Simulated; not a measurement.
# Work function of Mo(110) under Mg

PBE in the unnamed code; the work function is that of the covered face.

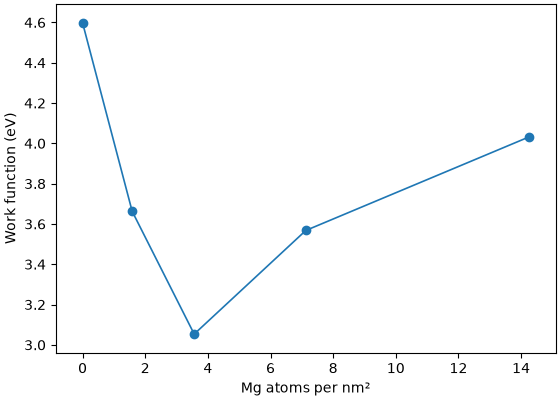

The clean face has 4.60 eV. With Mg the work function falls to 3.05 eV at 3.6 per nm², and then rises again to 4.03 eV. The change per atom is largest for the thinnest layers; as the atoms come closer their dipoles weaken each other. Mg was placed in hollows in every run. Whether layers this dense form on the real surface, or with other sites, isn't tested.

Values given without a source come from calculations.

Measured cost of this study's runs, whether or not they are used above (unnamed code, PBE, cutoff 420 eV), all on 4 threads of Intel Xeon Platinum 8259CL at 2.50GHz (Skylake/Cascade Lake), shared host:

| run | formula | atoms | k-mesh | wall time |
| --- | --- | --- | --- | --- |
| relaxation of atoms | Mo | 4 | 12×12×1 | 41 s |
| relaxation of atoms | MgMo36 | 37 | 4×4×1 | 20 min |
| relaxation of atoms and DOS | MgMo16 | 17 | 6×6×1 | 7 min |
| relaxation of atoms and DOS | MgMo8 | 18 | 6×6×1 | 9 min |
| relaxation of atoms | MgMo4 | 5 | 12×12×1 | 69 s |
